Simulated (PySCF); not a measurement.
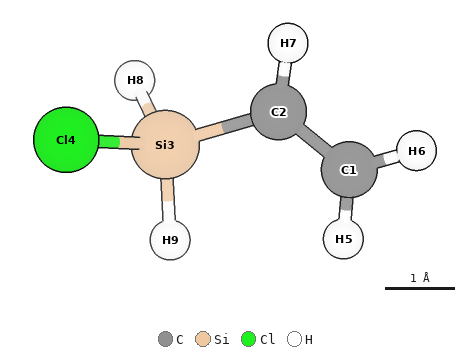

*The structure as given in the input (ball-and-stick view, seen at a tilt; atoms are numbered from 1 in the order of the input).*

C2H5ClSi: polarizability calculation

- system: C2H5ClSi, SMILES C=C[SiH2]Cl
- method: HF/6-311++G(2d,2p), RHF (PySCF 2.14.0)

The run did not end well. The geometry comes from this level: PBE0-D4/def2-TZVP.

Input file (run.py):
```python
# C=C[SiH2]Cl
import numpy
from pyscf import gto
from pyscf.prop.polarizability import rhf

molecule = gto.Mole()
molecule.atom = '''
C        0.396300       1.358000      -0.670900
C        0.503500       0.462500       0.307200
Si      -0.556200      -1.050900       0.359200
Cl       0.613200      -2.745400       0.263100
H       -0.307800       1.229100      -1.488500
H        1.004400       2.257700      -0.701800
H        1.229100       0.635300       1.099800
H       -1.324800      -1.144200       1.623700
H       -1.469200      -1.048400      -0.808900
'''
molecule.max_memory = 1860
molecule.verbose = 3
molecule.spin = 0
molecule.basis = '6-311++g(2d,2p)'
molecule.build()

calc0 = molecule.RHF()
calc0.conv_tol = 1e-10
calc0.kernel()
if not calc0.converged:
    calc0 = calc0.newton().run(calc0.mo_coeff, calc0.mo_occ)

e_final = calc0.e_tot
print('E(%s) = %.9f' % ('HF', e_final))
pol = rhf.Polarizability(calc0)
alpha = pol.polarizability()
print('isotropic polarizability %.4f bohr^3' % (numpy.trace(alpha) / 3))
alpha_w = pol.polarizability_with_freq(freq=0.0774)
beta = pol.hyper_polarizability()
```

Run on 1 thread of Arm Neoverse V2, 24 GiB of memory available, shared host.

Launch command:
```bash
OMP_NUM_THREADS=1 python run.py
```

Output:
```
converged SCF energy = -827.156713222568
E(HF) = -827.156713223
isotropic polarizability 60.1353 bohr^3
```

What the run reported:

```tsv
quantity	value
outcome	stopped at the time limit
basis functions	174
wall time	16 min
peak memory	1 GiB
```

The run was cut off by its time limit, so the output is incomplete.
